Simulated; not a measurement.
# ZrPbO3 (model cell, started as cubic perovskite with Zr in the octahedra): following an unstable mode, part 3 of 3

Wanted: the energy along a soft mode of ZrPbO3 (model cell, started as cubic perovskite with Zr in the octahedra) and the structure at the end.

DFT LDA, scalar-relativistic, plane waves, PAW; PAW set soft_1.

So far. Step 5 (Energy along the mode, all amplitudes (two of the runs …): The lowest of the steps tried is at 0.45 Å, 38.4 meV/atom below the parent; the bottom of the well need not coincide with a step. Step 7 (The new phase in its own primitive cell): The largest force component left is 0.092 meV/Å and the pressure is -0.006 GPa, within the tolerances set. The cell now holds 13.59 Å³/atom. The relaxed cell has a = 5.720, c = 8.303 Å (conventional setting).

### Step 8. Modes of the new phase, k-mesh 8×8×8

A relaxed structure may still be a saddle point, so its zone-centre modes are computed. The response to a homogeneous field gives the Born charges and the dielectric tensor.

The input, input.yaml:

```yaml
crystal:
  lattice:
    - [-2.8601501843, 2.8601501843, 4.1517477486]
    - [2.8601501843, -2.8601501843, 4.1517477486]
    - [2.8601501843, 2.8601501843, -4.1517477486]
  atoms:
    - { symbol: Pb, position: [0.75, 0.25, 0.5] }
    - { symbol: Pb, position: [0.25, 0.75, 0.5] }
    - { symbol: Zr, position: [0.0, 0.0, 0.0] }
    - { symbol: Zr, position: [0.5, 0.5, 0.0] }
    - { symbol: O, position: [0.6919149184, 0.1919149184, 0.8838298368] }
    - { symbol: O, position: [0.3080850816, 0.8080850816, 0.1161701633] }
    - { symbol: O, position: [0.75, 0.75, 0.0] }
    - { symbol: O, position: [0.25, 0.25, 0.0] }
    - { symbol: O, position: [0.1919149184, 0.3080850816, 0.5] }
    - { symbol: O, position: [0.8080850816, 0.6919149184, 0.5] }
kpoints:
  mp_grid: { grid: [8, 8, 8] }
hamiltonian:
  xc: lda
  pseudopotentials: { kind: paw, paw: { folder: soft_1 }, xc_functional: pbe }
scf:
  occupations: { method: fixed }
output:
  eigenvalues: true
phonons:
  method: dfpt
  dielectric: true
  rigid_motions: translations
```

Launch:

```console
$ dft run input.yaml --threads 4 --pin off --max-ram 16384MiB --backend cpu --events-out ev --progress --plain --runs-dir out
```

Numbers of over 12 decimals in the logs are rounded to 6 here.

The log of the run:

```text
[...]
Crystal: 10 atoms, lattice volume = 135.853 Å³
Basis set: ecut = 420 eV, 2677 PW (Γ), exchange–correlation on 80×80×80 points (8 copies of the dense FFT grid, shifted against one another)
Bands: 54, of which v1, the nominal top of the filled ones, is band 44 counted from 1 (43 counted from 0)
Symmetry: 16 space group operations
k-points: 260 of 512 (irreducible under 1 space group operation, time reversal used)
[...]
SCF iter   1: F=—  HF=-34707.295447 eV  |F-HF|=—  |Δ(HF+E_count)|=         —  Δρ=5.43e-2  dr2=6.58e0  ethr=3.10e-3  ⟨swp⟩=5.0  Hψ=44997  notcnv=0  defer=1863
[...]
SCF iter  11: F=-34704.960183 eV  HF=-34704.960183 eV  |F-HF|=4.37e-11  |Δ(HF+E_count)|=  8.73e-11  Δρ=2.48e-7  dr2=7.79e-11  ethr=1.00e-12  ⟨swp⟩=13.2  Hψ=103452  notcnv=0
SCF 1 converged in 11 iterations: F = -34704.960183 eV  dr2 = 7.79e-11
[...]
NSCF: frozen V_eff on 3 k-points
DFPT response loops at Γ: preconditioner auto → Resta (q_TF=auto, 2.538 Å⁻¹)  ε∞=5.5 (no band partly filled); β = 1.00, the filter's whole step (`scf.mixing.beta` (0.50) is not read by the response loops at its default; to damp them type it under 1.00, their step now; it binds the ground state too); Broyden in place of MSR1
── the response to a field inside a basis, on 8×8×8 k-points: an SCF that follows is theirs, and a resumed run solves both again ──
Bands: 45, of which v1, the nominal top of the filled ones, is band 44 counted from 1 (43 counted from 0)
k-points: 56 of 512
[...]
Eigensolver: Dense (56 Hₖ)
SCF iter   1: F=—  HF=-34704.727270 eV  |F-HF|=—  |Δ(HF+E_count)|=         —  Δρ=5.54e-4  dr2=1.07e-4  ethr=1.00e-1
[...]
SCF iter   5: F=-34704.727316 eV  HF=-34704.727316 eV  |F-HF|=7.43e-8  |Δ(HF+E_count)|=   4.05e-8  Δρ=9.19e-6  dr2=8.99e-8  ethr=1.53e-10
SCF 1 converged in 5 iterations: F = -34704.727316 eV  dr2 = 8.99e-8
[...]
SCF converged after 11 iterations
Free energy (F): -34704.960183 eV
[...]
Internal energy: -34704.960183 eV  (E = F + TS)
E sigma→0 (E₀):  -34704.960183 eV
Fermi energy:    10.564274 eV
[...]
--- Band table (eV; the first three rows and the last of 260) ---
  k-point 0: bands = [... 40 lower, 9.6291, 9.6705, 9.7416, 9.7416, 13.6719, 13.6719, 14.0468, 16.1471, ... 6 higher]
  k-point 1: bands = [... 40 lower, 9.5532, 9.6506, 9.7975, 9.8127, 13.6586, 13.9662, 14.3062, 15.7409, ... 6 higher]
  k-point 2: bands = [... 40 lower, 9.4770, 9.5226, 9.7390, 9.8513, 13.6299, 14.4092, 14.6013, 14.7871, ... 6 higher]
  k-point 259: bands = [... 40 lower, 9.1067, 9.5981, 9.5981, 10.5643, 14.0486, 14.3177, 14.6442, 14.6442, ... 6 higher]
--- Phonons (Γ-DFPT): 8 representative perturbations + reference, on 260 of 512 k-points (Σ response iterations 31) ---
  k mesh reduced under 1 symmetry operation, with k and −k counted as one. Each operation leaves every solved perturbation unchanged. A smaller set is not considered because the run solves the response to a homogeneous field
  ASR residual: 9.964e-5 → 0.000e0 eV/Å²; symmetrization residual: 6.024e-6 eV/Å²
  ASR residual per site (eV/Å²): 5.94e-5 5.94e-5 8.88e-5 8.88e-5 9.96e-5 9.96e-5 9.54e-5 9.54e-5 9.96e-5 9.96e-5
  Γ frequencies (cm⁻¹): -100.63 -100.63 -89.89 -62.08 -62.08 0.00 0.00 0.00 58.36 76.16 76.16 160.98 160.98 166.64 203.27 203.27 236.53 265.47 292.46 298.45 298.45 303.66 303.66 343.46 499.24 499.24 527.12 566.14 569.92 798.79
  ε∞ (high-frequency dielectric tensor):
        6.650695    -0.000000     0.000000
       -0.000000     6.650695    -0.000000
        0.000000    -0.000000     6.879337
  softest optical mode at Γ: -100.63 cm⁻¹; the repairs (sum rule, projections) moved no ω² at Γ by more than (2.25 cm⁻¹)²
  Born effective charges Z* (e; rows j = field, columns β = displacement):
    site 0:
         3.39624    0.00000   -0.00000
         0.00000    3.39624    0.00000
         0.00000   -0.00000    4.39003
    site 1:
         3.39624    0.00000    0.00000
         0.00000    3.39624    0.00000
         0.00000    0.00000    4.39003
    site 2:
         5.93363   -0.02235    0.00000
         0.02235    5.93363   -0.00000
         0.00000    0.00000    5.97368
    site 3:
         5.93363    0.02235    0.00000
        -0.02235    5.93363   -0.00000
         0.00000    0.00000    5.97368
    site 4:
        -3.43213    1.11503    0.00000
         1.11503   -3.43213   -0.00000
        -0.00000    0.00000   -2.75627
    site 5:
        -3.43213    1.11503   -0.00000
         1.11503   -3.43213   -0.00000
         0.00000   -0.00000   -2.75627
    site 6:
        -2.46561    0.00000    0.00000
         0.00000   -2.46561   -0.00000
         0.00000   -0.00000   -4.85117
    site 7:
        -2.46561    0.00000    0.00000
         0.00000   -2.46561   -0.00000
        -0.00000    0.00000   -4.85117
    site 8:
        -3.43213   -1.11503   -0.00000
        -1.11503   -3.43213    0.00000
         0.00000    0.00000   -2.75627
    site 9:
        -3.43213   -1.11503    0.00000
        -1.11503   -3.43213    0.00000
        -0.00000    0.00000   -2.75627
  Z* charge neutrality: 1.641e-2 e pre-enforcement
  solved inside a basis spanned on kpoints, on 8×8×8 k-points, its susceptibility summed on 12×12×14: ε∞ is read to err by 2.7e-2, Z* by 2.6e-2 e (field_mesh: kpoints solves on kpoints); Z* is corrected for what the basis lacks
  optical modes at Γ without the LO–TO term, one row a degenerate level:
      ω (cm⁻¹)  modes    IR ((D/Å)²/amu)
       -100.63      2             0.0000
        -89.89      1            55.4119
        -62.08      2            65.6074
         58.36      1             0.0000
         76.16      2             0.0000
        160.98      2            32.5285
        166.64      1            33.8250
[...]
optical modes at Γ + LO–TO along q̂ = [1.0000, 0.0000, 0.0000]:
      ω (cm⁻¹)  modes    IR ((D/Å)²/amu)
[...]
optical modes at Γ + LO–TO along q̂ = [0.0000, 1.0000, 0.0000]:
      ω (cm⁻¹)  modes    IR ((D/Å)²/amu)
[...]
optical modes at Γ + LO–TO along q̂ = [0.0000, 0.0000, 1.0000]:
      ω (cm⁻¹)  modes    IR ((D/Å)²/amu)
[...]
236.53      1             0.0000
        265.47      1             0.0000
        292.46      1             0.0000
        298.45      2            13.9148
        303.66      2             0.0000
        343.46      1             0.0000
        359.04      1            23.1925
        499.24      2            79.7900
        566.14      1             0.0000
        569.92      1             0.0000
        680.07      1           110.1413
        798.79      1             0.0000
```

Wall time 15 min (4 threads of Arm Neoverse V1, shared host); peak memory 6.9 GiB; 58 min of CPU time.

Numbers from this step:

```
sum-rule residual before enforcement                    : 9.96e-5 eV/Å²
miss of the charge sum rule                             : 0.01641 e
estimated error of the dielectric tensor                : 0.02694
estimated error of the Born charges                     : 0.02649 e
point group                                             : 4/mmm
highest optical mode at the zone centre (no LO-TO term) : 798.8 cm⁻¹
lowest optical zone-centre mode                         : -100.6 cm⁻¹
mean high-frequency dielectric constant                 : 6.727
largest Born charge (third of the trace)                : 5.947 e
top of the zone-centre spectrum with the field          : 798.8 cm⁻¹
```

Without the LO-TO term. Patterns of degenerate modes are one choice out of their space. Modes at Γ, with each element's share of the kinetic energy (negative means imaginary):

```csv
mode,frequency (cm⁻¹),symmetry,Pb %,Zr %,O %
1,-100.6,Eg,17,0,83
2,-100.6,Eg,17,0,83
3,-89.9,A2u,28,5,67
4,-62.1,Eu,27,7,65
5,-62.1,Eu,27,7,65
6,0.0,acoustic,60,26,14
7,0.0,acoustic,60,26,14
8,0.0,acoustic,60,26,14
9,58.4,B2g,99,0,1
10,76.2,Eg,81,0,19
11,76.2,Eg,81,0,19
12,161.0,Eu,12,53,34
13,161.0,Eu,12,53,34
14,166.6,A2u,12,65,23
15,203.3,Eu,0,19,80
16,203.3,Eu,0,19,80
17,236.5,B1u,0,0,100
18,265.5,A1g,0,0,100
19,292.5,A1u,0,100,0
20,298.4,Eu,0,90,9
21,298.4,Eu,0,90,9
22,303.7,Eg,1,0,99
23,303.7,Eg,1,0,99
24,343.5,B2g,1,0,99
25,499.2,Eu,0,4,96
26,499.2,Eu,0,4,96
27,527.1,A2u,0,4,96
28,566.1,B1g,0,0,100
29,569.9,A2g,0,0,100
30,798.8,A2g,0,0,100
```

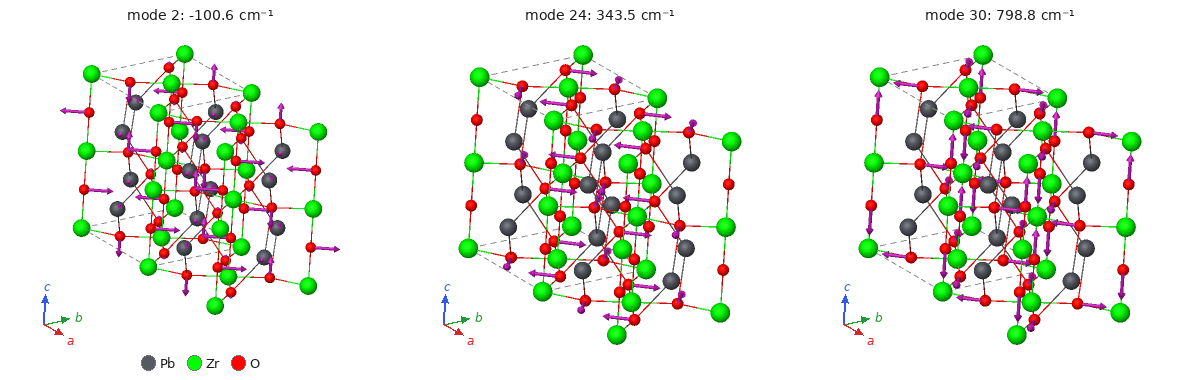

Displacement patterns of modes 2, 24 and 30 at Γ; arrows are exaggerated. 2×1×1 conventional cells are drawn. Some periodic images of atoms are drawn too.

Optical modes at the zone centre, without and with the macroscopic field of the longitudinal modes; each column is sorted by frequency, so a row need not hold one and the same mode. Modes with and without the field, by row:

```csv
rank among optical modes,no field (cm⁻¹),"q along (1, 0, 0) (cm⁻¹)","q along (0, 0, 1) (cm⁻¹)"
1,-100.6,-100.6,-100.6
2,-100.6,-100.6,-100.6
3,-89.9,-89.9,-62.1
4,-62.1,-62.1,-62.1
5,-62.1,58.4,58.4
6,58.4,76.2,76.2
7,76.2,76.2,76.2
8,76.2,102.4,109.7
9,161,161,161
10,161,166.6,161
11,166.6,183.5,203.3
12,203.3,203.3,203.3
13,203.3,236.5,236.5
14,236.5,265.5,265.5
15,265.5,276.8,292.5
16,292.5,292.5,298.4
17,298.4,298.4,298.4
18,298.4,303.7,303.7
19,303.7,303.7,303.7
20,303.7,343.5,343.5
21,343.5,361.2,359
22,499.2,499.2,499.2
23,499.2,527.1,499.2
24,527.1,566.1,566.1
25,566.1,569.9,569.9
26,569.9,646,680.1
27,798.8,798.8,798.8
```

Born charge (rows field, columns displacement) (e), principal values of the symmetric part by kind of site:

```csv
atom,atoms with these values,low,middle,high,mean
Pb1,2,3.40,3.40,4.39,3.73
Zr3,2,5.93,5.93,5.97,5.95
O5,4,-4.55,-2.76,-2.32,-3.21
O7,2,-4.85,-2.47,-2.47,-3.26
```

In full for Pb1:

```
3.40 0.00 0.00
0.00 3.40 0.00
0.00 0.00 4.39
```

High-frequency dielectric tensor:

```
6.65 0.00 0.00
0.00 6.65 0.00
0.00 0.00 6.88
```

Transverse modes; imaginary modes are left out. Infrared lines, with heights relative to the strongest:

```csv
position (cm⁻¹),label,relative intensity
58,B2g,0.0
76,Eg,0.0
161,Eu,41
167,A2u,42
203,Eu,43
236,B1u,0.0
266,A1g,0.0
292,A1u,0.0
298,Eu,17
304,Eg,0.0
344,B2g,0.0
499,Eu,100
527,A2u,56
566,B1g,0.0
570,A2g,0.0
799,A2g,0.0
```

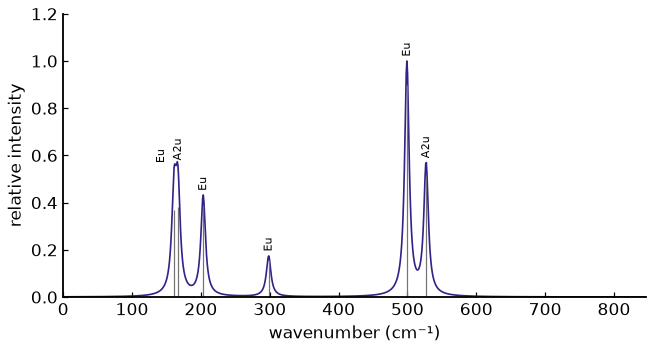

The infrared spectrum, broadened with Lorentzians of width 8 cm⁻¹; bars mark the lines.

Before it was imposed, the acoustic sum rule was missed by 1.0e-4 eV/Å² and the charge sum rule by 0.016 e. Small misses are needed for a sound result but don't prove that mesh and cutoff are converged. The lowest optical mode is imaginary, 100.6i cm⁻¹, so the energy falls along it.

### Step 9. What came out

```json
{"unstable mode of the parent": "q = (-0.5, -0.5, -0.5), 193i cm⁻¹", "depth at the lowest point sampled": "38.4 meV/atom", "largest atomic shift at that point": "0.45 Å", "space group reached (within 0.01 Å)": "I4/mcm", "energy gained over the parent (first relaxation, on the mesh of the frozen mode)": "44.5 meV/atom", "volume per atom, phase reached": "13.6 Å³", "gap on the k-mesh, phase reached": "2.01 eV", "lowest optical zone-centre mode, phase reached": "-101 cm⁻¹", "highest optical mode at the zone centre (no LO-TO term), phase reached": "799 cm⁻¹"}
```

**Reading.** Along this mode the structure falls into I4/mcm, 44.5 meV/atom below the parent. At the parent's cell the well is 38.40 meV/atom deep on the steps tried, with its lowest point at a shift of 0.45 Å. Relaxing atoms and cell changes the gain by +6.10 meV/atom against the lowest step (energies at zero smearing). The new phase still has an imaginary mode at the zone centre of its cell, so it is a saddle point on the way to a lower structure. Of the 4 patterns followed to their end from this parent, this one ends 9.81 meV/atom above the lowest, Imma. Each path keeps the symmetry of its pattern, so a lower phase may lie along a pattern not tried. Spin-orbit coupling is left out, which can matter for the heavy elements here. The PAW files were made for PBE and serve the other functionals too. The starting cell was built on a prototype and not taken from a measurement, so the phase need not exist.

[Logs are printed without paths, hosts, clocks, repeated set-up lines and the standing remarks that a program may print on its own settings, such as how far it seeks lower states.]

[Hosts, paths, dates, database ids (printed as entryN), source tags and the programs' standing remarks are cut or masked in the printed files.]
